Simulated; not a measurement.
# ScB: single-point calculation

System: ScB (F-43m, 2 atoms in the cell).
Method: DFT, r2SCAN, plane waves, PAW, no spin polarisation.

The structure was made by swapping elements on the sites of another compound; it need not be a known phase.

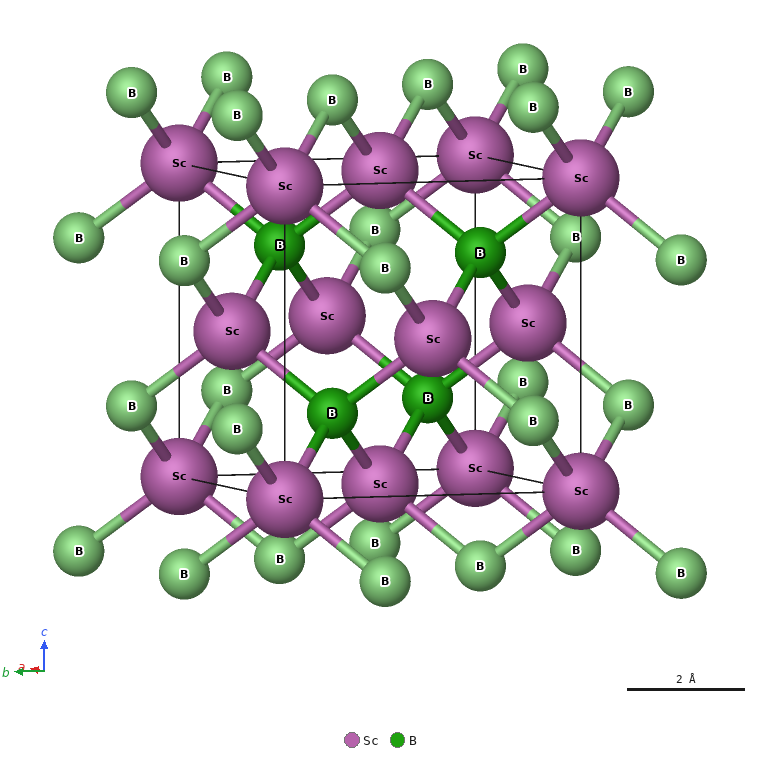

**Figure 1.** The structure as given in the input (ball-and-stick view of the cell 4 times as large as that of the calculation, set on its symmetry axes, seen at an oblique angle; neighbours outside the cell are drawn fainter).

Input file
```yaml
crystal:
  lattice:
    - [0.0, 2.6954300452, 2.6954300452]
    - [2.6954300452, 0.0, 2.6954300452]
    - [2.6954300452, 2.6954300452, 0.0]
  atoms:
    - { symbol: Sc, position: [0.0, 0.0, 0.0] }
    - { symbol: B, position: [0.25, 0.25, 0.25] }
basis:
  ecutwfc: 500
kpoints:
  mp_grid: { grid: [18, 18, 18] }
hamiltonian:
  xc: r2scan
scf:
  occupations: { method: gaussian, width: 0.1 }
  mixing: { algorithm: broyden, beta: 0.7, ndim: 16 }
output:
  forces: true
  eigenvalues: true
  stress: true
```

Run on 1 thread of Arm Neoverse V1, 24 GiB of memory available, shared host.

Command:
```bash
dft run input.yaml --threads 1 --pin off --max-ram 2560MiB --backend cpu --events-out ev --progress --plain --runs-dir out
```

Output
```
Engine: dft, aarch64-unknown-linux-gnu
Pseudopotentials: kind: paw
Pseudopotential: Sc, paw, valence charge 11, recommended cutoff 500 eV (meta_gga), Sc.paw
Pseudopotential: B, paw, valence charge 3, recommended cutoff 500 eV (meta_gga), B.paw
Functional definition: r2SCAN
  parameter k0 = 0.174
  parameter k1 = 0.065
  parameter a1 = 4.9479
  exchange = r2scan_x(k0 = k0, k1 = k1, a1 = a1)
  correlation = r2scan_c
Crystal: 2 atoms, lattice volume = 39.166 Å³
Basis set: ecut = 500 eV, 965 PW (Γ), exchange–correlation on 120×120×120 points (64 copies of the dense FFT grid, shifted against one another)
Bands: 11, of which v1, the nominal top of the filled ones, is band 7 counted from 1 (6 counted from 0)
Symmetry: 24 space group operations
Space group: F-43m (ITA 216), of the structure as read, at distance tolerance 3.4e-5 Å
k-points: 195 of 5832 (time reversal used)
Non-local potential: Sc, projectors of the file, l = 0: 3, l = 1: 2, l = 2: 3, l = 3: 1
Non-local potential: B, projectors of the file, l = 0: 2, l = 1: 2, l = 2: 1
PAW form: soft (Blöchl's): semilocal exchange-correlation on the pseudo side does not see the compensation charge
PAW frozen core: Sc, regenerated for the run's functional (the file was generated under x = pbe(κ = 0.804, μ = 0.2195149727645171), c = pbe(β = 0.06672455060314922))
PAW frozen core: B, regenerated for the run's functional (the file was generated under x = pbe(κ = 0.804, μ = 0.2195149727645171), c = pbe(β = 0.06672455060314922))
PAW one-centre angular grid: Sc, 590 points (default); XC on 160 Gauss nodes
PAW one-centre angular grid: B, 302 points (default); XC on 160 Gauss nodes
Initial density: superposition of atomic densities (neutral atoms: chi_scale 0, normalization atom), corrected by the library's trained network
Initial wavefunctions: pseudopotential atomic-orbital guess
Functional: x = r2scan, c = r2scan; τ floored in thin density (d = 2e-4 eV/Å³)
SCF iter   1: F=—  HF=-2295.175666 eV  |F-HF|=—  |Δ(HF+E_count)|=         —  Δρ=1.12e-2  dr2=6.01e-2  dr2_τ=5.40e-2  ethr=1.77e-3  ⟨swp⟩=4.3  Hψ=11248  notcnv=0
preconditioner: auto → none  [metal: Δε(μ)=0.007 eV  Ē_g=5.457 eV  σ=0.100 eV  W_gap=0.04  n_scr=8 (ndim 16)  ℏωp=14.5 eV  f_vac=0.000  D(μ)=3.51/eV (n_scr^D=50)  sad-step TF]
SCF iter   2: F=—  HF=-2295.186000 eV  |F-HF|=—  |Δ(HF+E_count)|=   1.03e-2  Δρ=2.42e-3  dr2=1.12e-3  dr2_τ=1.13e-3  ethr=4.29e-4  ⟨swp⟩=3.0  Hψ=5762  notcnv=0  defer=9  κ⁻¹=1.0e0(r=1)
SCF iter   3: F=—  HF=-2295.186857 eV  |F-HF|=—  |Δ(HF+E_count)|=   8.57e-4  Δρ=8.01e-4  dr2=1.14e-4  dr2_τ=1.80e-5  ethr=8.01e-6  ⟨swp⟩=2.0  Hψ=3409  notcnv=0  defer=9  κ⁻¹=1.1e-2(r=2)
SCF iter   4: F=—  HF=-2295.186993 eV  |F-HF|=—  |Δ(HF+E_count)|=   1.36e-4  Δρ=1.98e-4  dr2=1.06e-5  dr2_τ=7.72e-7  ethr=8.14e-7  ⟨swp⟩=3.0  Hψ=3695  notcnv=0  defer=9  κ⁻¹=5.6e-4(r=3)
SCF iter   5: F=—  HF=-2295.187000 eV  |F-HF|=—  |Δ(HF+E_count)|=   7.06e-6  Δρ=7.09e-5  dr2=2.49e-6  dr2_τ=1.65e-7  ethr=7.58e-8  ⟨swp⟩=2.7  Hψ=3481  notcnv=0  defer=9  κ⁻¹=7.3e-5(r=4)
SCF iter   6: F=-2295.187000 eV  HF=-2295.187000 eV  |F-HF|=2.32e-8  |Δ(HF+E_count)|=   2.63e-7  Δρ=8.08e-6  dr2=2.06e-8  dr2_τ=2.28e-9  ethr=7.14e-10  ⟨swp⟩=3.4  Hψ=8723  notcnv=0
SCF 1 converged in 6 iterations: F = -2295.187000 eV  dr2 = 2.06e-8
  greatest PAW one-centre occupation: 0.998 electrons in one spin orbital (limit 2), on the Sc atom at site 0 (counted from 0), in its partial waves of l = 0
```

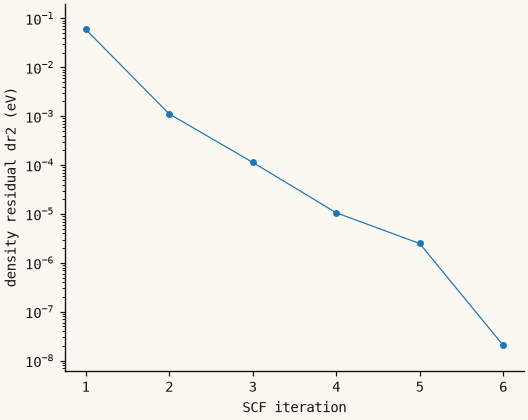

**Figure 2.** Convergence of the self-consistent field: density residual dr2 against the SCF iteration. The residual falls at every step.

```
SCF converged after 6 iterations
Stability not checked: this state was not tested for a lower state beside it, because the mixer in use, unlike msr1, does not test its closes by its own steps (another_mixer; see scf.mixing.algorithm and scf.lower_state_search)
Free energy (F): -2295.187000 eV
Harris-Foulkes:  -2295.187000 eV  (|F-HF|=2.32e-8)
Internal energy: -2295.168966 eV  (E = F + TS)
E sigma→0 (E₀):  -2295.177983 eV
Entropy (-TS):   -0.018034 eV (-9.017 meV/atom)
Fermi energy:    6.109152 eV
--- Per-component energies (eV) ---
  E_band       = -201.879386
  E_kinetic    = 303.066318
  E_local      = -999.307196  (includes V_loc(G=0)·N_el)
  E_nonlocal   = 95.534552
  E_hartree    = 345.544554
  E_xc         = -128.979480
  E_vxc        = -179.087124  (∫ρ·V_xc dr)
  E_paw        = -1044.045298  (= ΣΔE_a)
  E_vpaw       = -124.330382  (= ΣTr[D̂ρ^β])
  E_aug_tail   = 0.000004  (compensation charges beyond the density's cutoff)
  E_vtau       = 11.157517  (kinetic-family band-sum trace: ∫τ·v_τ [+ j·A + Jᵃ·Aᵃ] dr)
  E_ewald      = -866.725487
  E_core_change = -0.256934  (= ΣΔE_core)
  E_smearing   = -0.018034  (= −TS)
  E_closure    = -0.000000  (closes the sum)
  Σ components = -2295.187000   (vs F -2295.187000, Δ=0.00e0)
--- Forces (eV/Å), atoms counted from 1 ---
  atom   1  Sc     0.00000000     0.00000000     0.00000000
  atom   2  B     -0.00000000     0.00000000     0.00000000
  max |Σ_I F_I| component: 4.44e-16 eV/Å
--- Stress (GPa, compression-positive) ---
       -0.006258       0.000000      -0.000000
       -0.000000      -0.006258      -0.000000
       -0.000000      -0.000000      -0.006258
  P = ⅓ Tr σ = -0.0063 GPa (-0.063 kbar)
--- Band table (eV; the first three rows and the last of 195) ---
  k-point 0: bands = ["-44.6340", "-22.2574", "-22.2574", "-22.2574", "-1.4849", "5.7114", "5.7114", "5.7114", "9.4208", "9.4208", "12.5812"]
  k-point 1: bands = ["-44.6338", "-22.2607", "-22.2579", "-22.2579", "-1.4436", "5.6557", "5.7284", "5.7284", "9.4032", "9.4032", "12.6699"]
  k-point 2: bands = ["-44.6330", "-22.2704", "-22.2594", "-22.2594", "-1.3222", "5.5011", "5.7762", "5.7762", "9.3597", "9.3597", "12.8594"]
  k-point 194: bands = ["-44.6218", "-22.3408", "-22.3213", "-22.3000", "0.8342", "4.6327", "5.8378", "6.7281", "7.6591", "9.4262", "10.2935"]
```

Results in brief

- outcome: converged
- space group (tolerance 0.01 Å): F-43m (216)
- electrons treated: 14
- free energy: −2295.1870 eV
- Fermi energy: 6.109 eV
- gap on the k-point mesh: none (metallic)
- pressure: −0.01 GPa
- largest force (length of the vector): under 0.001 eV/Å
- wall time: 16 s
- peak memory: 0.53 GiB

Settings chosen away from the usual ones: scf.mixing.algorithm set to broyden; scf.mixing.beta set to 0.7; scf.mixing.ndim set to 16.
